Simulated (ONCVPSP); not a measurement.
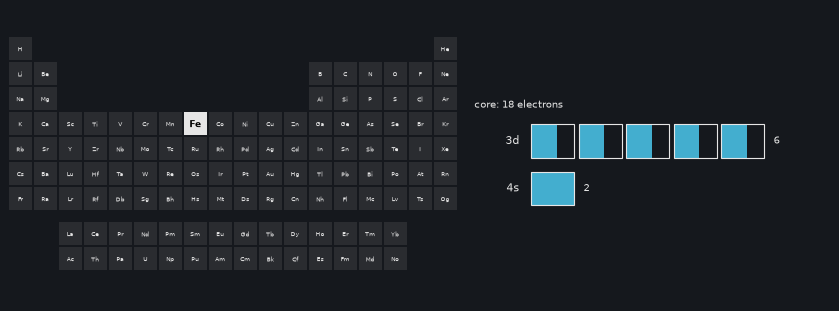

Figure 1. Left, the place of iron in the periodic table; right, the valence shells of the reference configuration: a box for each of the 2l + 1 orbitals, shaded by the share of the shell that is filled, with the electron count at the right.

Pseudopotential generation for Fe

Iron (Fe, Z = 26), core [Ar], reference valence 3d6 4s2, valence charge 8. Level asked for: ONCV potential, LDA (Perdew-Wang 92), scalar-relativistic, made with ONCVPSP 4.0.1.

Input file:
```
# ATOM AND REFERENCE CONFIGURATION
# atsym  z   nc   nv     iexc    psfile
  Fe 26.00    5    2  -001012      upf
#
#   n    l    f
    1    0    2.00
    2    0    2.00
    2    1    6.00
    3    0    2.00
    3    1    6.00
    3    2    6.00
    4    0    2.00
#
# PSEUDOPOTENTIAL AND OPTIMIZATION
# lmax
    2
#
#   l,   rc,      ep,       ncon, nbas, qcut
    0    1.70    0.00    5    9    3.10
    1    1.45    0.18    3    8    6.40
    2    1.80    0.00    3    7    9.20
#
# LOCAL POTENTIAL
# lloc, lpopt,  rc(5),   dvloc0
    4    3    1.10    0.00
#
# VANDERBILT-KLEINMAN-BYLANDER PROJECTORs
# l, nproj, debl
    0    2    0.40
    1    1    1.10
    2    2    1.60
#
# MODEL CORE CHARGE
# icmod, fcfact, rcfact
    0    0.00    0.00
#
# LOG DERIVATIVE ANALYSIS
# epsh1, epsh2, depsh
   -2.00    5.00    0.02
#
# OUTPUT GRID
# rlmax, drl
    6.00    0.01
#
# TEST CONFIGURATIONS
# ncnf
    4
# nvcnf
#   n    l    f
    2
    3    2    6.00
    4    0    1.00
#
    2
    3    2    6.00
    4    0    0.00
#
    2
    3    2    5.00
    4    0    0.00
#
    3
    3    2    6.00
    4    0    0.00
    4    1    1.00
#
```

Launched with:
```bash
oncvpsp.x < Fe.dat > Fe.out
```

The program's output (extracts):
```
ONCVPSP  (Optimized Norm-Conservinng Vanderbilt PSeudopotential)
scalar-relativistic version 4.0.1

#   n    l    f        energy (Ha)
    1    0    2.00    -2.5663032E+02
    2    0    2.00    -3.0056922E+01
    2    1    6.00    -2.5650628E+01
    3    0    2.00    -3.4365997E+00
    3    1    6.00    -2.2023869E+00
    3    2    6.00    -2.8490252E-01
    4    0    2.00    -2.0146417E-01

Reference configufation results
  iterations    28
  all-electron total energy (Ha)   -1.27018906D+03

Begin loop to  construct optimized pseudo wave functions
and semi-local pseudopoentials for all angular momenta

   Wellstate for l =  0  n =  5
     eigenvalue =   0.1985
     asymptotic potential =   0.6985
     half-point radius =  8.2025

Calculating optimized projector #   1

 for l=   0

    Fraction of norm inside rc  0.103463
    Optimizing pswf for qcut=   3.10 a_B^-1,  ecut=   4.82 Ha

optimize: ERROR ps0norm > uunorm, code will stop
```

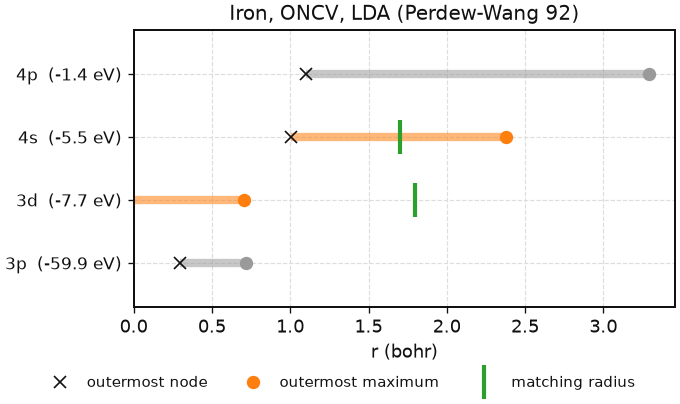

Figure 2. Outer shells of the all-electron reference atom: each bar runs from the outermost node (or the nucleus) to the outermost maximum of u(r); the tick is the radius chosen for the pseudo-wave. Shells without a tick have no pseudo-wave of their own. Levels, nodes and maxima are from ld1.x, scalar-relativistic.

- Radii against the shells: 3d: 1.80 bohr, outside the maximum; 4s: 1.70 bohr, between node and maximum.

What the run reported:

```tsv
quantity	value
outcome	ended with an error
hardware	1 CPU thread, shared host
```

What went wrong:

The generator stopped with the message “optimize: ERROR ps0norm > uunorm, code will stop”. In words: the continuity conditions at rc already need more norm inside rc than the all-electron wave has, so norm conservation cannot be met. It was at work on the s channel when it stopped.

The ONCVPSP run behind this lasted 0.45 s of wall time on one thread (processor not recorded).
